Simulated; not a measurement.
**BSiH₄ (doublet): inputs that go wrong at distance B1–H4 along a hydrogen transfer = 1.564 Å**

2 inputs are run for BSiH₄ (doublet) as typed; the log has to tell whether the result can be used and what must change.

Computed with an electronic-structure code, Gaussian basis. Level: the settings change from run to run.

6 further runs of the same task are left out: 5 that didn't finish, 1 set aside as unsound or not needed.

## 1. The geometry

The geometry derives from fragments relaxed apart (PBE0/def2-TZVP) and kept rigid, so it is no stationary point. A hydrogen atom is moved between rigid fragments.

6 atoms, charge 0, spin multiplicity 2.

Atoms are counted from 1 here; the program's logs count them from 0.

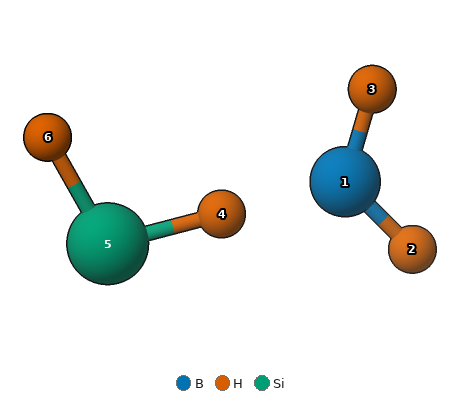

The structure; boron blue, hydrogen orange, silicon teal; atoms are numbered from 1 in the order of the file.

Geometry (Å):

```tsv
atom	x (Å)	y (Å)	z (Å)
B1	-2.0539	0.0347	0.0000
H2	-2.6506	1.0683	0.0000
H3	-2.6506	-0.9988	0.0000
H4	-0.4899	0.0347	0.0000
Si5	0.9501	0.0347	0.0000
H6	1.3465	-1.4448	0.0000
```

## 2. Attempt 1

Contents of in.yaml:

```yaml
crystal:
  periodic: [false, false, false]
  atoms:
    - {symbol: B, position_ang: [-2.053886, 0.034738, 0.000000]}
    - {symbol: H, position_ang: [-2.650619, 1.068310, 0.000000]}
    - {symbol: H, position_ang: [-2.650620, -0.998833, 0.000000]}
    - {symbol: H, position_ang: [-0.489886, 0.034738, 0.000000]}
    - {symbol: Si, position_ang: [0.950114, 0.034738, 0.000000]}
    - {symbol: H, position_ang: [1.346548, -1.444775, 0.000000]}
basis:
  gaussian: {orbitals: def2-SVP}
magnetization: {spin_polarized: false, initial_magnetization: 1}
correlation: {method: sc_nevpt2, electrons: valence, active_space: {window: {electrons: 3, orbitals: 3}, states: [{multiplicity: 2, weights: [1, 1]}], root: 2}}
```

Command:

```sh
> dft run in.yaml --threads 1 --pin off --events-out ev --progress --plain --max-ram 2393MiB
```

The program printed:

```text
Error: the active space averages no state 2, counted from zero
```

Wall time 0.03 s (1 thread of Intel Xeon 6975P-C, shared host).

What is wrong: The run was refused. The root asked for lies beyond the states averaged. To mend it, average more states or name a lower root.

## 3. Attempt 2

Contents of in.yaml:

```yaml
crystal:
  periodic: [false, false, false]
  atoms:
    - {symbol: B, position_ang: [-2.053886, 0.034738, 0.000000]}
    - {symbol: H, position_ang: [-2.650619, 1.068310, 0.000000]}
    - {symbol: H, position_ang: [-2.650620, -0.998833, 0.000000]}
    - {symbol: H, position_ang: [-0.489886, 0.034738, 0.000000]}
    - {symbol: Si, position_ang: [0.950114, 0.034738, 0.000000]}
    - {symbol: H, position_ang: [1.346548, -1.444775, 0.000000]}
basis:
  gaussian: {orbitals: cc-pVDZ}
magnetization: {spin_polarized: true, initial_magnetization: 2}
correlation: {method: mp2, electrons: outside_noble_gas}
```

The command is unchanged.

The program printed:

```text
Error: a molecule whose nuclei and cores have a total charge of 23 cannot have a net charge of 0 together with 2 unpaired electrons
```

It took 0.03 s on 1 thread of Intel Xeon 6975P-C, shared host.

**Diagnosis.** The run was refused. The number of unpaired electrons doesn't fit the electron count. To mend it, make charge and initial_magnetization agree.

## 4. Summary

```tsv
attempt	level	ended	cause	time
1	NEVPT2(3,3)/def2-SVP	refused	the root asked for lies beyond the states averaged	0.03 s
2	MP2 on UHF/cc-pVDZ	refused	the number of unpaired electrons doesn't fit the electron count	0.03 s
```

2 refused.
